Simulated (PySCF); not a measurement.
**Run report: C$_{4}$H$_{12}$OSi, geometry relaxation (part 1 of 2)**

The run: geometry relaxation of C$_{4}$H$_{12}$OSi, SMILES CO[Si](C)(C)C. Method and program: PBE0-D3(BJ)/def2-SVP geometry optimisation from a GFN2-xTB Hessian, gas phase (PySCF 2.14.0).

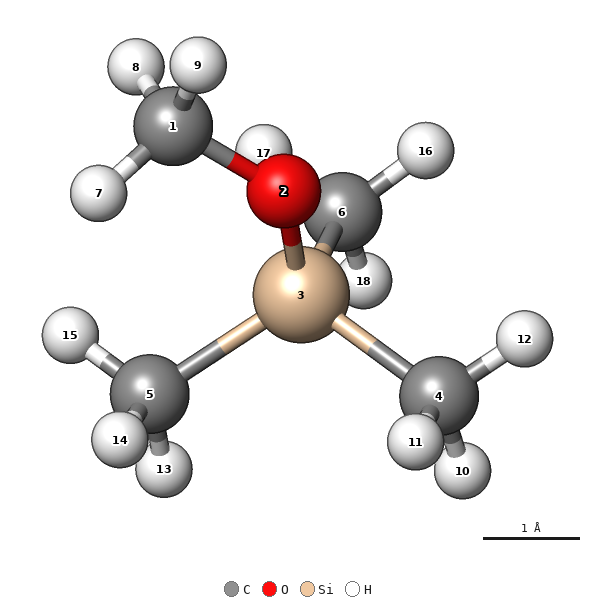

*The structure as given in the input (ball-and-stick view, seen at a tilt; atoms are numbered from 1 in the order of the input).*

**Input file**
```
{"job": {"kind": "geom", "xc": "PBE0", "basis": "def2-SVP", "d3": "d3bj", "grid": 1, "maxiter": 40}, "charge": 0, "multiplicity": 1}
C      1.477487     1.696524     0.910517
O      0.174601     1.248759     0.680680
Si    -0.318865    -0.123931    -0.064825
C     -2.006865     0.394794    -0.754462
C      0.887384    -0.640196    -1.453749
C     -0.471222    -1.576350     1.167404
H      2.014008     1.838605    -0.030869
H      2.032805     0.984312     1.525833
H      1.416259     2.651047     1.434808
H     -2.469788    -0.427975    -1.288012
H     -1.914490     1.226987    -1.443869
H     -2.682516     0.698583     0.037743
H      0.514025    -1.489540    -2.016501
H      1.043763     0.173336    -2.156886
H      1.859932    -0.918902    -1.055799
H     -1.112741    -1.312866     2.003942
H      0.496429    -1.858654     1.574765
H     -0.893756    -2.459220     0.698804
```

The first line tells a small driver script what to run in PySCF; the rest is the geometry in Å.

Run on 1 CPU thread, shared host.

Launched with:
```bash
OMP_NUM_THREADS=1 python <driver script> task.json out
```

**The program's output**
```
step      E/eV     max force
  0    -14252.58348   1.5116
  1    -14252.70400   0.5541
  2    -14252.71229   0.4016
  3    -14252.71956   0.3507
  4    -14252.70003   0.9291
  5    -14252.72191   0.1737
  6    -14252.72561   0.0606
  7    -14252.72566   0.1611
  8    -14252.72688   0.2159
  9    -14252.72573   0.1938
 10    -14252.72713   0.0878
 11    -14252.72898   0.0991
 12    -14252.72842   0.1465
 13    -14252.72988   0.0827
 14    -14252.73037   0.0332
 15    -14252.73122   0.0693
 16    -14252.73203   0.0364
 17    -14252.73237   0.0590
 18    -14252.73240   0.0220
```

**Trajectory as extended XYZ (Å, eV, eV/Å), 19 frames, from step=0 to step=18**
```
18
Properties=species:S:1:pos:R:3:forces:R:3 step=0 energy=-14252.58348
C     1.4775    1.6965    0.9105   -0.6360  -0.2940  -0.0410
O     0.1746    1.2488    0.6807    0.4430   0.8440   0.4590
Si   -0.3189   -0.1239   -0.0648   -0.6930  -1.1410  -0.7090
C    -2.0069    0.3948   -0.7545    0.7750  -0.5760   0.2400
C     0.8874   -0.6402   -1.4537   -0.5290   0.4340   0.7200
C    -0.4712   -1.5764    1.1674    0.0790   0.8460  -0.5250
H     2.0140    1.8386   -0.0309    0.3120   0.1210  -0.2850
H     2.0328    0.9843    1.5258    0.3650  -0.1500   0.2770
H     1.4163    2.6510    1.4348    0.1440   0.3030   0.1690
H    -2.4698   -0.4280   -1.2880   -0.3180  -0.4630  -0.3120
H    -1.9145    1.2270   -1.4439    0.1700   0.4380  -0.3400
H    -2.6825    0.6986    0.0377   -0.2820   0.1410   0.4890
H     0.5140   -1.4895   -2.0165   -0.2800  -0.4560  -0.2300
H     1.0438    0.1733   -2.1569    0.0480   0.4240  -0.3430
H     1.8599   -0.9189   -1.0558    0.4470  -0.1380   0.2440
H    -1.1127   -1.3129    2.0039   -0.3150   0.1850   0.3800
H     0.4964   -1.8587    1.5748    0.4920  -0.0840   0.1530
H    -0.8938   -2.4592    0.6988   -0.2230  -0.4340  -0.3470
18
Properties=species:S:1:pos:R:3:forces:R:3 step=1 energy=-14252.70400
C     1.5055    1.6458    0.9530   -0.2590  -0.1040  -0.0920
O     0.1866    1.2996    0.6399    0.2600   0.3050   0.1400
Si   -0.3379   -0.0989   -0.0955   -0.2040  -0.4600  -0.2320
C    -2.0346    0.3358   -0.7790    0.3120  -0.1290   0.0860
C     0.8568   -0.5989   -1.4768   -0.2110   0.1220   0.2590
C    -0.4564   -1.5054    1.1670    0.0680   0.2860  -0.2170
H     2.1245    1.7720    0.0456    0.0310  -0.0130   0.0120
H     1.9946    0.8946    1.5993    0.0510   0.0000   0.0390
H     1.4970    2.6055    1.4896    0.0460   0.0350   0.0500
H    -2.4952   -0.5231   -1.2802   -0.0720  -0.1690  -0.0800
H    -1.9652    1.1530   -1.5060    0.0530   0.1280  -0.1080
H    -2.7091    0.6601    0.0207   -0.0900   0.0490   0.1750
H     0.4851   -1.4759   -2.0201   -0.0970  -0.1440  -0.0590
H     0.9900    0.2087   -2.2065   -0.0080   0.1560  -0.0990
H     1.8474   -0.8580   -1.0834    0.1450  -0.0360   0.0950
H    -1.1221   -1.2392    1.9963   -0.1130   0.0860   0.1120
H     0.5252   -1.7462    1.5953    0.1450  -0.0040   0.0370
H    -0.8459   -2.4241    0.7104   -0.0580  -0.1070  -0.1200
18
Properties=species:S:1:pos:R:3:forces:R:3 step=2 energy=-14252.71229
C     1.5081    1.5997    0.9757   -0.0450  -0.0710  -0.0630
O     0.1825    1.3371    0.5955    0.3830   0.0400   0.1140
Si   -0.3470   -0.0878   -0.1194    0.0400   0.0480  -0.0070
C    -2.0448    0.3174   -0.7787   -0.2250  -0.0260  -0.1750
C     0.8398   -0.5718   -1.4901    0.0920  -0.0560  -0.1520
C    -0.4382   -1.4655    1.1515    0.0410  -0.1590   0.1590
H     2.1906    1.6928    0.0998   -0.1830  -0.0720   0.1750
H     1.9314    0.8200    1.6519   -0.1370   0.1750  -0.1680
H     1.5433    2.5629    1.5155   -0.0360  -0.1080  -0.0250
H    -2.5419   -0.5856   -1.1924    0.1240   0.2540   0.1100
H    -1.9846    1.0782   -1.5832   -0.0310  -0.1750   0.2020
H    -2.6825    0.7227    0.0302    0.1010  -0.0730  -0.1590
H     0.4985   -1.4957   -1.9941    0.0550   0.1270   0.0540
H     0.9143    0.2244   -2.2548   -0.0060  -0.1180   0.1150
H     1.8565   -0.7649   -1.0983   -0.1470   0.0220  -0.0620
H    -1.1721   -1.2187    1.9422    0.1300  -0.0570  -0.1150
H     0.5427   -1.6399    1.6389   -0.2180   0.0350  -0.1080
H    -0.7501   -2.4198    0.6795    0.0610   0.2140   0.1050
18
Properties=species:S:1:pos:R:3:forces:R:3 step=3 energy=-14252.71956
C     1.4993    1.6078    0.9702    0.1890   0.0900   0.0930
O     0.1860    1.3281    0.6129   -0.1460  -0.1480  -0.1280
Si   -0.3445   -0.0961   -0.1167    0.0910   0.2980   0.1610
C    -2.0306    0.3002   -0.7946   -0.1700   0.0570   0.0480
C     0.8327   -0.5815   -1.4842    0.1640  -0.0740  -0.1720
C    -0.4370   -1.4498    1.1659   -0.0650  -0.1140   0.1160
H     2.1636    1.7099    0.0894   -0.0210  -0.0120   0.0210
H     1.9481    0.8402    1.6337   -0.0620  -0.0020  -0.0310
H     1.5331    2.5663    1.5186   -0.0270  -0.0680  -0.0500
H    -2.4644   -0.5657   -1.3193    0.0000   0.0060  -0.0030
H    -1.9748    1.1422   -1.5010   -0.0090  -0.0040  -0.0220
H    -2.7195    0.5875    0.0175    0.0340  -0.0150  -0.0520
H     0.4631   -1.4794   -2.0112    0.0420   0.0790   0.0290
H     0.9369    0.2293   -2.2268   -0.0050  -0.0790   0.0590
H     1.8379   -0.8185   -1.0926   -0.0810   0.0230  -0.0500
H    -1.0879   -1.1513    2.0051    0.0360  -0.0160  -0.0550
H     0.5553   -1.6919    1.5764    0.0190  -0.0070   0.0110
H    -0.8508   -2.3720    0.7261    0.0100  -0.0130   0.0250
18
Properties=species:S:1:pos:R:3:forces:R:3 step=4 energy=-14252.70003
C     1.4887    1.6010    1.0101   -0.1510  -0.3550  -0.3700
O     0.1759    1.3732    0.5216    0.8670   0.1020   0.3180
Si   -0.3411   -0.0773   -0.1479   -0.0470  -0.0850   0.0710
C    -2.0538    0.2907   -0.8049    0.1030  -0.0120   0.0630
C     0.8215   -0.6020   -1.5313   -0.0380  -0.0360   0.0910
C    -0.3884   -1.4118    1.1842   -0.0230   0.0890  -0.1120
H     2.2427    1.6833    0.1786   -0.4370  -0.1300   0.4160
H     1.8419    0.8049    1.7208   -0.2300   0.3520  -0.3870
H     1.5023    2.5582    1.5521   -0.0420   0.0110   0.0300
H    -2.4659   -0.5737   -1.3440   -0.0320  -0.0660  -0.0440
H    -2.0206    1.1444   -1.4961    0.0020   0.0390  -0.0580
H    -2.7469    0.5457    0.0097   -0.0060   0.0120   0.0510
H     0.3850   -1.4287   -2.1131   -0.0120  -0.0210  -0.0100
H     1.0142    0.2307   -2.2221   -0.0030   0.0660  -0.0610
H     1.7905   -0.9519   -1.1423    0.0140   0.0180   0.0170
H    -0.9985   -1.0912    2.0428   -0.0220   0.0230  -0.0100
H     0.6205   -1.6431    1.5585    0.0310  -0.0200   0.0000
H    -0.8217   -2.3469    0.7928    0.0250   0.0130  -0.0070
18
Properties=species:S:1:pos:R:3:forces:R:3 step=5 energy=-14252.72191
C     1.5030    1.6116    0.9747   -0.1300   0.0010   0.0070
O     0.1884    1.3222    0.6140   -0.0310   0.0920   0.0030
Si   -0.3427   -0.0888   -0.1146   -0.0240  -0.1620  -0.0580
C    -2.0410    0.3117   -0.7922    0.1250  -0.0080  -0.0240
C     0.8411   -0.5861   -1.4938   -0.1130   0.0560   0.1190
C    -0.4348   -1.4596    1.1715    0.0490   0.0520  -0.1000
H     2.1500    1.7387    0.0914    0.1190   0.0160  -0.0800
H     1.9530    0.8305    1.6125    0.0440  -0.0600   0.0640
H     1.5209    2.5554    1.5414    0.0080   0.0170   0.0160
H    -2.4959   -0.5658   -1.2764   -0.0050  -0.0320   0.0040
H    -1.9792    1.1182   -1.5390    0.0030   0.0070   0.0030
H    -2.7117    0.6466    0.0108   -0.0470   0.0190   0.0600
H     0.4649   -1.4694   -2.0294   -0.0380  -0.0680  -0.0320
H     0.9611    0.2237   -2.2271    0.0000   0.0720  -0.0520
H     1.8367   -0.8386   -1.1029    0.0820  -0.0170   0.0400
H    -1.1061   -1.1738    1.9936   -0.0420   0.0200   0.0520
H     0.5549   -1.6770    1.6036    0.0070   0.0100  -0.0030
H    -0.8159   -2.3944    0.7314   -0.0090  -0.0140  -0.0180
18
Properties=species:S:1:pos:R:3:forces:R:3 step=6 energy=-14252.72561
C     1.5005    1.6038    0.9772    0.0310  -0.0240  -0.0130
O     0.1868    1.3335    0.5984    0.0060   0.0030  -0.0240
Si   -0.3429   -0.0879   -0.1189   -0.0070  -0.0110  -0.0260
C    -2.0410    0.3070   -0.7897    0.0310  -0.0030  -0.0050
C     0.8394   -0.5794   -1.4944   -0.0130   0.0070  -0.0090
C    -0.4317   -1.4530    1.1659    0.0110   0.0300  -0.0060
H     2.1801    1.6888    0.1055   -0.0370  -0.0100   0.0470
H     1.9216    0.8328    1.6534   -0.0260   0.0290  -0.0130
H     1.5258    2.5656    1.5129    0.0250   0.0070   0.0160
H    -2.4885   -0.5697   -1.2828   -0.0060  -0.0180  -0.0020
H    -1.9867    1.1232   -1.5257    0.0000   0.0110  -0.0110
H    -2.7155    0.6260    0.0186   -0.0150   0.0060   0.0240
H     0.4750   -1.4781   -2.0180    0.0050   0.0050   0.0020
H     0.9400    0.2268   -2.2391   -0.0030  -0.0120   0.0150
H     1.8440   -0.8093   -1.1043   -0.0080   0.0020  -0.0050
H    -1.0902   -1.1604    1.9977   -0.0130   0.0060   0.0180
H     0.5602   -1.6826    1.5841    0.0280  -0.0030   0.0130
H    -0.8303   -2.3816    0.7288   -0.0090  -0.0260  -0.0190
18
Properties=species:S:1:pos:R:3:forces:R:3 step=7 energy=-14252.72566
C     1.4950    1.5919    0.9900   -0.0330   0.0210  -0.0020
O     0.1837    1.3516    0.5683    0.1540  -0.0060   0.0470
Si   -0.3435   -0.0833   -0.1324    0.0320   0.1070   0.0630
C    -2.0423    0.2988   -0.7988   -0.0790   0.0030   0.0110
C     0.8275   -0.5845   -1.5078    0.0490  -0.0270  -0.0400
C    -0.4142   -1.4272    1.1727   -0.0130  -0.0580   0.0400
H     2.1907    1.7055    0.1355   -0.0160  -0.0360   0.0320
H     1.8959    0.7915    1.6458   -0.0570   0.0350  -0.0560
H     1.5317    2.5333    1.5666   -0.0680  -0.0720  -0.0480
H    -2.4860   -0.5848   -1.2859    0.0070   0.0220   0.0090
H    -1.9957    1.1132   -1.5384   -0.0030  -0.0130   0.0020
H    -2.7173    0.6166    0.0122    0.0200  -0.0070  -0.0270
H     0.4459   -1.4696   -2.0421    0.0030   0.0030   0.0000
H     0.9463    0.2278   -2.2421   -0.0050   0.0000  -0.0040
H     1.8265   -0.8399   -1.1193   -0.0020   0.0060  -0.0050
H    -1.0787   -1.1293    2.0004    0.0220  -0.0180  -0.0300
H     0.5816   -1.6372    1.5972   -0.0330   0.0040  -0.0180
H    -0.8006   -2.3692    0.7475    0.0220   0.0360   0.0260
18
Properties=species:S:1:pos:R:3:forces:R:3 step=8 energy=-14252.72688
C     1.4927    1.5916    1.0011    0.1180  -0.0680  -0.0470
O     0.1880    1.3461    0.5725    0.0720  -0.0240  -0.0310
Si   -0.3407   -0.0830   -0.1344    0.0170   0.0430   0.0370
C    -2.0423    0.3017   -0.7948   -0.0710   0.0130  -0.0040
C     0.8251   -0.5811   -1.5175    0.0380  -0.0120  -0.0150
C    -0.4083   -1.4324    1.1662   -0.0130  -0.0450   0.0170
H     2.2148    1.6421    0.1550   -0.1470  -0.0190   0.1570
H     1.8682    0.8248    1.7142   -0.0790   0.0950  -0.1050
H     1.5191    2.5636    1.5188    0.0280   0.0010   0.0020
H    -2.4978   -0.5862   -1.2641    0.0170   0.0360   0.0180
H    -1.9948    1.1035   -1.5493   -0.0070  -0.0310   0.0270
H    -2.7072    0.6388    0.0172    0.0230  -0.0120  -0.0390
H     0.4451   -1.4696   -2.0470    0.0000   0.0020   0.0010
H     0.9341    0.2301   -2.2547   -0.0040   0.0010  -0.0030
H     1.8282   -0.8295   -1.1352   -0.0020   0.0040  -0.0060
H    -1.0708   -1.1387    1.9963    0.0150  -0.0100  -0.0180
H     0.5884   -1.6440    1.5868   -0.0200   0.0040  -0.0110
H    -0.7953   -2.3725    0.7385    0.0160   0.0200   0.0180
18
Properties=species:S:1:pos:R:3:forces:R:3 step=9 energy=-14252.72573
C     1.4971    1.5920    1.0033   -0.0700  -0.0540  -0.0600
O     0.1930    1.3462    0.5697    0.0730   0.0530   0.0260
Si   -0.3394   -0.0790   -0.1342   -0.0320  -0.0830  -0.0330
C    -2.0450    0.3107   -0.7927    0.0580   0.0030  -0.0120
C     0.8321   -0.5852   -1.5168    0.0280  -0.0080  -0.1050
C    -0.4158   -1.4370    1.1627    0.0110   0.0600  -0.0350
H     2.2080    1.6701    0.1584    0.0010  -0.0110   0.0210
H     1.8760    0.8106    1.6904   -0.0090   0.0040  -0.0020
H     1.5188    2.5489    1.5454    0.0110   0.0460   0.0320
H    -2.5042   -0.5746   -1.2593   -0.0030  -0.0140   0.0000
H    -1.9944    1.1088   -1.5496   -0.0060   0.0010   0.0040
H    -2.7068    0.6537    0.0169   -0.0040   0.0010   0.0140
H     0.4862   -1.5208   -1.9973    0.0670   0.1500   0.0680
H     0.8880    0.1977   -2.2979    0.0010  -0.1380   0.1360
H     1.8558   -0.7638   -1.1370   -0.1410   0.0160  -0.0650
H    -1.0719   -1.1440    1.9961   -0.0140   0.0140   0.0190
H     0.5794   -1.6578    1.5772    0.0380  -0.0090   0.0190
H    -0.8103   -2.3711    0.7343   -0.0100  -0.0300  -0.0260
```

Time and hardware: the PySCF run behind this (18 atoms in its input) took 2.8 min of wall time on one thread of Arm Neoverse V1, with a peak memory of 0.59 GiB. The machine was shared with other jobs, which can slow a run.
